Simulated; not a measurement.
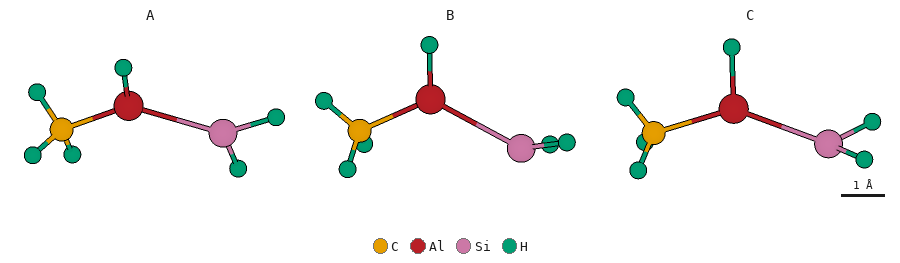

3 geometries from one relaxation of CH₆AlSi (multiplicity 2), in shuffled order. A ball-and-stick model, seen at a tilt.

The run was meant to prepare an end point of a later path (torsion) calculation, from a guessed geometry; whether the relaxed structure still is that end point isn't judged here.

Theory: UKS B3LYP/6-31G*. (collinear spin; force threshold 0.015 eV/Å; at most 40 steps)

Order the frames from highest to lowest energy.

Answer. C, B, A. They are steps 0, 10, 28, at +0.477 eV, +0.146 eV relative to the last. The largest move after the best rigid fit is that of an H atom, 1.39 Å. By element the largest moves are H 1.39 Å, Al 0.50 Å, Si 0.28 Å, C 0.25 Å. Some distances before and after: Al–C 2.009 → 1.967 Å, Al–H 1.572 → 1.592 Å, Al–Si 2.380 → 2.396 Å, H–Si 1.483 → 1.490 Å. Bond angles that change, for instance: C–Al–Si 139.7° → 121.4°, C–Al–H 108.4° → 122.2°, H–Si–H 100.9° → 109.0°. Among other motions, groups turn about Al–C by about 55°. After 26 accepted moves (28 points after the start) the energy has fallen by 0.477 eV. Largest force component: 0.8 eV/Å at the start, 0.013 eV/Å at the end. The line search rejected the trial steps at points 15, 17 of the run, counted from 0. The forces were under the threshold at step 18 (counted from 0), but the run went on from there.

Timing: the B3LYP/6-31G* relaxation behind this (9 atoms in its input) took 2.5 min of wall time on one thread of Intel Xeon at 2.7 GHz, with a peak memory of 0.18 GiB. Launch command: `dft run input.yaml --threads 1 --pin off --max-ram 2048MiB --backend cpu --events-out ev --progress --plain --runs-dir out`. The host was shared, and the program was a development build.
